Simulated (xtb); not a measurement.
**GFN1-xTB run of C2H5NOSi (SMILES C[SiH](O)C#N)**

What is the vertical singlet–triplet gap of C2H5NOSi at GFN1-xTB? 

The calculation is run with xtb 6.7.1.

20 further runs of the same task are left out: 20 set aside as unsound or not needed.

### 1 The system as given

C2H5NOSi: 10 atoms, total charge 0, spin state singlet. As SMILES, `C[SiH](O)C#N`. The shape is that of a GFN2-xTB optimisation. This is one conformer, not always the lowest.

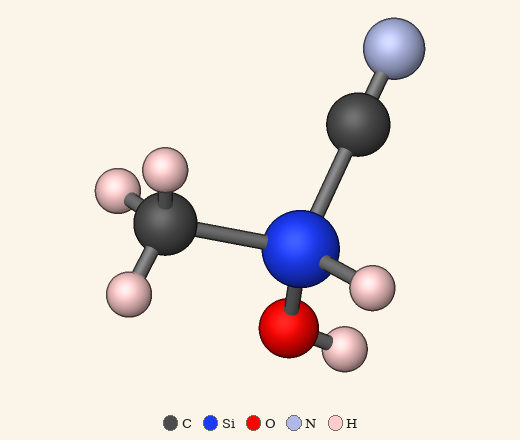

Viewed from a chosen angle; carbon dark grey, silicon blue, oxygen red, nitrogen light blue, hydrogen pink.

### 2 Energy and forces at GFN1-xTB

.CHRG

```
0
```

.UHF

```
0
```

coord

```
$coord angs
    -1.1437700    -0.8861100     0.0694900  C
     0.3762900     0.1897100     0.3797700  Si
     1.6467500    -0.6980400    -0.1041100  O
     0.2461900     1.7382800    -0.6734900  C
     0.1674300     2.6901400    -1.3058300  N
    -2.0553800    -0.3689700     0.3529400  H
    -1.2278500    -1.1590700    -0.9791100  H
    -1.0881200    -1.8048200     0.6457300  H
     0.5376800     0.6681500     1.7544300  H
     2.5407900    -0.3692700    -0.1398100  H
$end
```

Launch:

```console
$ xtb --gfn 1 --grad --parallel 1 -- coord > out.txt 2> xtb.err
```

Log:

```text
* xtb version 6.7.1
   ID    Z sym.   atoms
    1    6 C      1, 4
    2   14 Si     2
    3    8 O      3
    4    7 N      5
    5    1 H      6-10

           -------------------------------------------------
          |                Calculation Setup                |
           -------------------------------------------------

          program call               : xtb --gfn 1 --grad --parallel 1 -- coord
          coordinate file            : coord
          omp threads                :                     1

           -------------------------------------------------
          |                 G F N 1 - x T B                 |
           -------------------------------------------------

      * Hamiltonian:
        H0-scaling (s, p, d)           1.850000    2.250000    2.000000
        zeta-weighting                 0.000000
      * Dispersion:
        s8                             2.400000
        a1                             0.630000
        a2                             5.000000
        s9                             0.000000
      * Repulsion:
        kExp                           1.500000
        rExp                           1.000000
      * Coulomb:
        alpha                          2.000000
        third order                    atomic
        anisotropic                    false
      * Halogen bond correction:
        rad-scale                      1.300000
        damping                        0.440000

          ...................................................
          :                      SETUP                      :
          :.................................................:
          :  # basis functions                  36          :
          :  # atomic orbitals                  35          :
          :  # shells                           21          :
          :  # electrons                        28          :
          :  # halogen bonds                     0          :
          :  max. iterations                   250          :
          :  Hamiltonian                  GFN1-xTB          :
          :  restarted?                      false          :
          :  GBSA solvation                  false          :
          :  PC potential                    false          :
          :  electronic temp.          300.0000000     K    :
          :  accuracy                    1.0000000          :
          :  -> integral cutoff          0.2500000E+02      :
          :  -> integral neglect         0.1000000E-07      :
          :  -> SCF convergence          0.1000000E-05 Eh   :
          :  -> wf. convergence          0.2000000E-04 e    :
          :  Broyden damping             0.4000000          :
          :  net charge                          0          :
          :  unpaired electrons                  0          :
          ...................................................

 iter      E             dE          RMSdq      gap      omega  full diag
   1    -16.9172275 -0.169172E+02  0.791E+00    5.11       0.0  T
   2    -16.9299256 -0.126981E-01  0.459E+00    5.17       1.0  T
   3    -16.9195477  0.103779E-01  0.140E+00    5.01       1.0  T
   4    -16.9328616 -0.133139E-01  0.190E-01    5.02       1.0  T
   5    -16.9329881 -0.126571E-03  0.505E-02    5.09       1.0  T
   6    -16.9329976 -0.946875E-05  0.202E-02    5.08       1.6  T
   7    -16.9330005 -0.285484E-05  0.350E-03    5.08       9.0  T
   8    -16.9330005 -0.289658E-07  0.643E-04    5.08      49.2  T
   9    -16.9330005 -0.111398E-08  0.149E-04    5.08     212.8  T
  10    -16.9330005 -0.674021E-10  0.136E-05    5.08    2328.2  T

   *** convergence criteria satisfied after 10 iterations ***

         #    Occupation            Energy/Eh            Energy/eV
      -------------------------------------------------------------
         1        2.0000           -0.7856337             -21.3782
       ...           ...                  ...                  ...
         8        2.0000           -0.5140572             -13.9882
         9        2.0000           -0.5111650             -13.9095
        10        2.0000           -0.5056573             -13.7596
        11        2.0000           -0.4893628             -13.3162
        12        2.0000           -0.4863394             -13.2340
        13        2.0000           -0.4501749             -12.2499
        14        2.0000           -0.4408712             -11.9967 (HOMO)
        15                         -0.2541366              -6.9154 (LUMO)
        16                         -0.2522948              -6.8653
        17                         -0.1510857              -4.1113
        18                         -0.1373682              -3.7380
        19                         -0.1170740              -3.1857
       ...                                ...                  ...
        35                          1.3928048              37.9001
      -------------------------------------------------------------
                  HL-Gap            0.1867347 Eh            5.0813 eV
             Fermi-level           -0.3475039 Eh           -9.4561 eV

 SCC (total)                   0 d,  0 h,  0 min,  0.011 sec
 SCC setup                      ...        0 min,  0.000 sec (  0.990%)
 Dispersion                     ...        0 min,  0.000 sec (  0.426%)
 classical contributions        ...        0 min,  0.000 sec (  0.094%)
 integral evaluation            ...        0 min,  0.002 sec ( 21.617%)
 iterations                     ...        0 min,  0.004 sec ( 33.472%)
 molecular gradient             ...        0 min,  0.005 sec ( 41.530%)
 printout                       ...        0 min,  0.000 sec (  1.718%)

         :::::::::::::::::::::::::::::::::::::::::::::::::::::
         ::                     SUMMARY                     ::
         :::::::::::::::::::::::::::::::::::::::::::::::::::::
         :: total energy             -16.715150173677 Eh    ::
         :: gradient norm              0.047733127748 Eh/a0 ::
         :: HOMO-LUMO gap              5.081308975788 eV    ::
         ::.................................................::
         :: SCC energy               -16.933000501898 Eh    ::
         :: -> electrostatic           0.045936204166 Eh    ::
         :: repulsion energy           0.221089591092 Eh    ::
         :: dispersion energy         -0.003239262871 Eh    ::
         :: halogen bond corr.         0.000000000000 Eh    ::
         :: add. restraining           0.000000000000 Eh    ::
         :: total charge               0.000000000000 e     ::
         :::::::::::::::::::::::::::::::::::::::::::::::::::::

           -------------------------------------------------
          |                Property Printout                |
           -------------------------------------------------

    * Orbital Energies and Occupations

         #    Occupation            Energy/Eh            Energy/eV
      -------------------------------------------------------------
         1        2.0000           -0.7856337             -21.3782
         2        2.0000           -0.7351181             -20.0036
         3        2.0000           -0.6530660             -17.7708
         4        2.0000           -0.6158239             -16.7574
         5        2.0000           -0.5940451             -16.1648
         6        2.0000           -0.5628072             -15.3148
         7        2.0000           -0.5457471             -14.8505
         8        2.0000           -0.5140572             -13.9882
         9        2.0000           -0.5111650             -13.9095
        10        2.0000           -0.5056573             -13.7596
        11        2.0000           -0.4893628             -13.3162
        12        2.0000           -0.4863394             -13.2340
        13        2.0000           -0.4501749             -12.2499
        14        2.0000           -0.4408712             -11.9967 (HOMO)
        15                         -0.2541366              -6.9154 (LUMO)
        16                         -0.2522948              -6.8653
        17                         -0.1510857              -4.1113
        18                         -0.1373682              -3.7380
        19                         -0.1170740              -3.1857
        20                         -0.1046342              -2.8472
        21                         -0.0616481              -1.6775
        22                         -0.0456956              -1.2434
        23                         -0.0412252              -1.1218
        24                          0.0067229               0.1829
        25                          0.0989277               2.6920
       ...                                ...                  ...
        35                          1.3928048              37.9001
      -------------------------------------------------------------
                  HL-Gap            0.1867347 Eh            5.0813 eV
             Fermi-level           -0.3475039 Eh           -9.4561 eV

  Mulliken/CM5 charges         n(s)   n(p)   n(d)
     1     -0.17960 -0.28962   0.997  3.183  0.000
     2      0.36618  0.18537   1.154  1.614  0.866
     3     -0.50122 -0.67946   1.653  4.849  0.000
     4      0.12818  0.28364   1.146  2.725  0.000
     5     -0.28191 -0.40520   1.676  3.606  0.000
     6      0.04435  0.09963   0.956  0.000  0.000
     7      0.05771  0.11364   0.942  0.000  0.000
     8      0.05523  0.11114   0.945  0.000  0.000
     9     -0.06312  0.02558   1.063  0.000  0.000
    10      0.37419  0.55528   0.626  0.000  0.000

Wiberg/Mayer (AO) data.
largest (>0.10) Wiberg bond orders for each atom

 ---------------------------------------------------------------------------
     #   Z sym  total        # sym  WBO       # sym  WBO       # sym  WBO
 ---------------------------------------------------------------------------
     1   6      3.959 --     2      1.057     6      0.948     8      0.939
                             7      0.937
     2  14      4.634 --     3      1.394     1      1.057     4      0.966
                             9      0.924     5      0.120
     3   8      2.266 --     2      1.394    10      0.827
     4   6      3.871 --     5      2.844     2      0.966
     5   7      2.999 --     4      2.844     2      0.120
     6   1      0.999 --     1      0.948
     7   1      0.997 --     1      0.937
     8   1      0.998 --     1      0.939
     9   1      0.993 --     2      0.924
    10   1      0.864 --     3      0.827
 ---------------------------------------------------------------------------

Topologies differ in total number of bonds
Writing topology from bond orders to xtbtopo.mol

 dipole moment from electron density (au)
     X       Y       Z
   0.5465  -0.8895   0.7090  total (Debye):    3.208

           -------------------------------------------------
          | TOTAL ENERGY              -16.715150173677 Eh   |
          | GRADIENT NORM               0.047733127748 Eh/α |
          | HOMO-LUMO GAP               5.081308975788 eV   |
           -------------------------------------------------

------------------------------------------------------------------------
------------------------------------------------------------------------
 total:
 * wall-time:     0 d,  0 h,  0 min,  0.020 sec
 *  cpu-time:     0 d,  0 h,  0 min,  0.019 sec
 * ratio c/w:     0.973 speedup
 SCF:
 * wall-time:     0 d,  0 h,  0 min,  0.011 sec
 *  cpu-time:     0 d,  0 h,  0 min,  0.011 sec
 * ratio c/w:     1.000 speedup
```

Standard error:

```text
normal termination of xtb
```

Run time: 0.034 s. Hardware: 1 thread of Arm Neoverse N1, shared host.

(Continued in part 2 of 2.)
